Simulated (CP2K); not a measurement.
**Si3H7 (SMILES [SiH3][SiH][SiH3]) at UBLYP-D3(BJ)/DZVP-MOLOPT-SR-GTH (core potential)**

Aim: the vertical doublet–quartet gap of Si3H7 at UBLYP-D3(BJ)/DZVP-MOLOPT-SR-GTH (core potential), from 2 runs. 

The calculation is run with CP2K 2026.2.

5 further runs of the same task are left out: 5 set aside as unsound or not needed. Runs told in other sessions of the task aren't counted.

## (1) The structure to begin with

The species is Si3H7 (10 atoms), meant as a doublet with charge 0. As SMILES, `[SiH3][SiH][SiH3]`. The shape is that of a PBE0-D4/def2-TZVP optimisation.

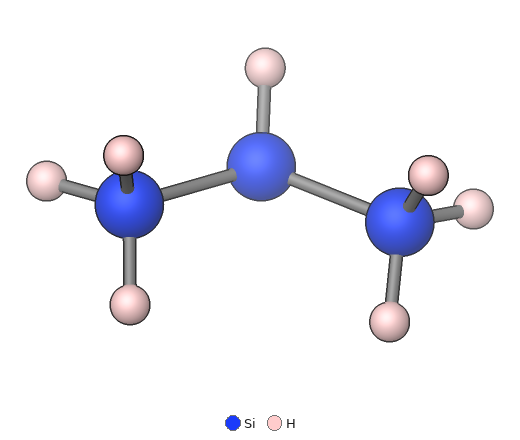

Viewed from a chosen angle; silicon blue, hydrogen pink.

## (2) The energy at UBLYP-D3(BJ)/DZVP-MOLOPT-SR-GTH (core potential)

mol.inp

```
&GLOBAL
    PROJECT_NAME mol
    RUN_TYPE ENERGY
    PRINT_LEVEL MEDIUM
&END GLOBAL

&FORCE_EVAL
    METHOD Quickstep
    &DFT
        BASIS_SET_FILE_NAME BASIS_MOLOPT
        POTENTIAL_FILE_NAME GTH_POTENTIALS
        MULTIPLICITY 2
        UNRESTRICTED_KOHN_SHAM T
        &QS
            METHOD GPW
            EPS_DEFAULT 1.0E-10
        &END QS
        &MGRID
            CUTOFF 400
            REL_CUTOFF 50
            NGRIDS 4
        &END MGRID
        &POISSON
            PERIODIC NONE
            POISSON_SOLVER MULTIPOLE
        &END POISSON
        &SCF
            SCF_GUESS ATOMIC
            EPS_SCF 1.0E-05
            MAX_SCF 40
            &OT
                MINIMIZER DIIS
                PRECONDITIONER FULL_ALL
            &END OT
            &OUTER_SCF
                EPS_SCF 1.0E-05
                MAX_SCF 2
            &END OUTER_SCF
        &END SCF
        &XC
            &XC_FUNCTIONAL BLYP
            &END XC_FUNCTIONAL
            &VDW_POTENTIAL
                POTENTIAL_TYPE PAIR_POTENTIAL
                &PAIR_POTENTIAL
                    TYPE DFTD3(BJ)
                    PARAMETER_FILE_NAME dftd3.dat
                    REFERENCE_FUNCTIONAL BLYP
                    R_CUTOFF 15
                &END PAIR_POTENTIAL
            &END VDW_POTENTIAL
        &END XC
        &PRINT
            &MOMENTS
                PERIODIC F
                REFERENCE COM
                MAX_MOMENT 1
            &END MOMENTS
            &MO_CUBES
                NLUMO 2
                NHOMO -1
                WRITE_CUBE F
            &END MO_CUBES
            &HIRSHFELD OFF
            &END HIRSHFELD
        &END PRINT
    &END DFT
    &SUBSYS
        &CELL
            ABC 11.6 11 12.1
            PERIODIC NONE
        &END CELL
        &COORD
            Si     4.564800     6.200700     4.952650
            Si     6.611100     5.214200     5.442250
            Si     6.892100     4.342500     7.577950
            H      3.479800     5.280600     5.384750
            H      4.448000     6.435600     3.488850
            H      4.386200     7.503700     5.652950
            H      7.777500     6.018000     4.977250
            H      5.713600     3.496300     7.903150
            H      7.006700     5.409900     8.611150
            H      8.120200     3.505500     7.630650
        &END COORD
        &KIND Si
            BASIS_SET DZVP-MOLOPT-SR-GTH-q4
            POTENTIAL GTH-BLYP-q4
        &END KIND
        &KIND H
            BASIS_SET DZVP-MOLOPT-SR-GTH-q1
            POTENTIAL GTH-BLYP-q1
        &END KIND
    &END SUBSYS
&END FORCE_EVAL
```

Run with:

```bash
$ OMP_NUM_THREADS=1 cp2k.psmp -i mol.inp > mol.out 2>&1
```

The program printed:

```text
CP2K| version string:                                       CP2K version 2026.2
[...]
 GLOBAL| Method name                                                        CP2K
[...]
 GLOBAL| Run type                                                         ENERGY
[...]
 DFT| Spin unrestricted (spin-polarized) Kohn-Sham calculation               UKS
 DFT| Multiplicity                                                             2
[...]
 DFT| Charge                                                                   0
[...]
 FUNCTIONAL| BECKE88:
 FUNCTIONAL| LYP:
[...]
 QS| Method:                                                                 GPW
[...]
 QS| Density cutoff [a.u.]:                                                200.0
[...]
 QS| Relative density cutoff [a.u.]:                                        25.0
[...]
                             - Atoms:                                         10
[...]
                             - Spherical basis functions:                     74
[...]
 Number of electrons:                                                         10
[...]
     1 OT DIIS     0.15E+00    3.0     0.07079560       -14.5035177313 -1.45E+01
[...]
    19 OT DIIS     0.15E+00    3.4     0.00000716       -15.7622697104 -6.47E-08
  *** SCF run converged in    19 steps ***
[...]
  Overlap energy of the core charge distribution:               0.00000005884372
  Self energy of the core charge distribution:                -40.64729499650880
  Core Hamiltonian energy:                                      9.96251235906978
  Hartree energy:                                              20.86106532549584
  Exchange-correlation energy:                                 -5.91911809769115
  Dispersion energy:                                           -0.01943435957174
  Total energy:                                               -15.76226971036235
[...]
                     Mulliken Population Analysis
 #  Atom  Element  Kind  Atomic population (alpha,beta) Net charge  Spin moment
       1     Si       1         2.079918     2.062734    -0.142653     0.017184
       2     Si       1         2.441216     1.541315     0.017469     0.899902
       3     Si       1         2.080061     2.062853    -0.142914     0.017208
       4     H        2         0.480197     0.481108     0.038695    -0.000912
       5     H        2         0.481687     0.480060     0.038253     0.001626
       6     H        2         0.495610     0.464791     0.039599     0.030819
       7     H        2         0.483786     0.481136     0.035078     0.002649
       8     H        2         0.480140     0.481055     0.038805    -0.000915
       9     H        2         0.495667     0.464855     0.039479     0.030812
      10     H        2         0.481718     0.480092     0.038190     0.001626
 # Total charge and spin       10.000000     9.000000     0.000000     1.000000
[...]
  Dipole moment [Debye]
    X=  0.3520725E-01 Y= -0.2157856E-01 Z= -0.5423592E-01  Total=      0.0681669
[...]
 HOMO - LUMO gap [eV] :    3.443254
 ENERGY| Total FORCE_EVAL ( QS ) energy [hartree]            -15.762269710362352
[...]
```

It took 68 s on 1 thread of Arm Neoverse V1, shared host; peak memory 1.5 GiB.

## (3) The quartet

qs.inp

```
&GLOBAL
  PROJECT_NAME qs
  RUN_TYPE ENERGY
  PRINT_LEVEL MEDIUM
&END
&FORCE_EVAL
  METHOD Quickstep
  &DFT
    BASIS_SET_FILE_NAME BASIS_MOLOPT
    POTENTIAL_FILE_NAME GTH_POTENTIALS
    MULTIPLICITY 4
    LSD T
    ! Quickstep
    &QS
      METHOD GPW
      EPS_DEFAULT 1.0E-10
    &END
    &MGRID
      CUTOFF 400
      REL_CUTOFF 50
      NGRIDS 4
    &END
    ! cluster boundary conditions
    &POISSON
      PERIODIC NONE
      POISSON_SOLVER MULTIPOLE
    &END
    ! self-consistent field
    &SCF
      SCF_GUESS ATOMIC
      EPS_SCF 1.0E-05
      MAX_SCF 40
      &OT
        MINIMIZER DIIS
        PRECONDITIONER FULL_ALL
      &END
      &OUTER_SCF
        EPS_SCF 1.0E-05
        MAX_SCF 2
      &END
    &END
    &XC
      &XC_FUNCTIONAL BLYP
      &END
      &VDW_POTENTIAL
        POTENTIAL_TYPE PAIR_POTENTIAL
        &PAIR_POTENTIAL
          TYPE DFTD3(BJ)
          PARAMETER_FILE_NAME dftd3.dat
          REFERENCE_FUNCTIONAL BLYP
          R_CUTOFF 15
        &END
      &END
    &END
    &PRINT
      &MOMENTS
        PERIODIC F
        REFERENCE COM
        MAX_MOMENT 1
      &END
      &MO_CUBES
        NLUMO 2
        NHOMO -1
        WRITE_CUBE F
      &END
      &HIRSHFELD OFF
      &END
    &END
  &END
  &SUBSYS
    ! vacuum box
    &CELL
      ABC 11.6 11 12.1
      PERIODIC NONE
    &END
    &COORD
      Si     4.564800     6.200700     4.952650
      Si     6.611100     5.214200     5.442250
      Si     6.892100     4.342500     7.577950
      H      3.479800     5.280600     5.384750
      H      4.448000     6.435600     3.488850
      H      4.386200     7.503700     5.652950
      H      7.777500     6.018000     4.977250
      H      5.713600     3.496300     7.903150
      H      7.006700     5.409900     8.611150
      H      8.120200     3.505500     7.630650
    &END
    &KIND Si
      BASIS_SET DZVP-MOLOPT-SR-GTH-q4
      POTENTIAL GTH-BLYP-q4
    &END
    &KIND H
      BASIS_SET DZVP-MOLOPT-SR-GTH-q1
      POTENTIAL GTH-BLYP-q1
    &END
  &END
&END
```

Run with:

```bash
$ OMP_NUM_THREADS=1 cp2k.psmp qs.inp > qs.out
```

The program printed, shortened:

```text
CP2K| version string:                                       CP2K version 2026.2
[...]
 GLOBAL| Method name                                                        CP2K
[...]
 GLOBAL| Run type                                                         ENERGY
[...]
 DFT| Spin unrestricted (spin-polarized) Kohn-Sham calculation               UKS
 DFT| Multiplicity                                                             4
[...]
 DFT| Charge                                                                   0
[...]
 FUNCTIONAL| BECKE88:
 FUNCTIONAL| LYP:
[...]
 QS| Method:                                                                 GPW
[...]
 QS| Density cutoff [a.u.]:                                                200.0
[...]
 QS| Relative density cutoff [a.u.]:                                        25.0
[...]
                             - Atoms:                                         10
[...]
                             - Spherical basis functions:                     74
[...]
 Number of electrons:                                                         11
[...]
     1 OT DIIS     0.15E+00    3.0     0.07283999       -14.1044512718 -1.41E+01
[...]
    15 OT DIIS     0.15E+00    3.5     0.00000632       -15.5523801949 -4.42E-08
  *** SCF run converged in    15 steps ***
[...]
  Overlap energy of the core charge distribution:               0.00000005884372
  Self energy of the core charge distribution:                -40.64729499650880
  Core Hamiltonian energy:                                     10.15224802871047
  Hartree energy:                                              20.87190893241797
  Exchange-correlation energy:                                 -5.90980785880377
  Dispersion energy:                                           -0.01943435957174
  Total energy:                                               -15.55238019491216
[...]
                     Mulliken Population Analysis
 #  Atom  Element  Kind  Atomic population (alpha,beta) Net charge  Spin moment
       1     Si       1         2.348093     1.786851    -0.134944     0.561242
       2     Si       1         2.784304     1.228600    -0.012904     1.555704
       3     Si       1         2.348510     1.786821    -0.135330     0.561689
[...]
  Dipole moment [Debye]
    X= -0.3820606E-01 Y= -0.1043614E+00 Z= -0.4981187E-01  Total=      0.1217876
[...]
 HOMO - LUMO gap [eV] :    1.095054
 ENERGY| Total FORCE_EVAL ( QS ) energy [hartree]            -15.552380194912164
[...]
```

Wall time 3.2 min (1 thread of Arm Neoverse V1, shared host); peak memory 1.5 GiB.

## (4) Summary of results

At UBLYP-D3(BJ)/DZVP-MOLOPT-SR-GTH (core potential):

| quantity | value |
| --- | --- |
| doublet: total energy | -15.76227 Eh |
| doublet: dipole moment | 0.07 D |
| doublet: HOMO energy (highest over α and β) | -4.80 eV |
| doublet: LUMO energy (lowest over α and β) | -3.36 eV |
| doublet: dispersion energy | -51.02 kJ/mol |
| doublet: ⟨S²⟩ | 0.754 |
| quartet: total energy | -15.55238 Eh |
| quartet: dipole moment | 0.12 D |
| quartet: HOMO energy (highest over α and β) | -1.32 eV |
| quartet: dispersion energy | -51.02 kJ/mol |
| quartet: ⟨S²⟩ | 3.755 |
| vertical energy of the quartet above the doublet | 5.711 eV |

**Reading.** At this shape the quartet lies 5.71 eV (551 kJ/mol) above the doublet.
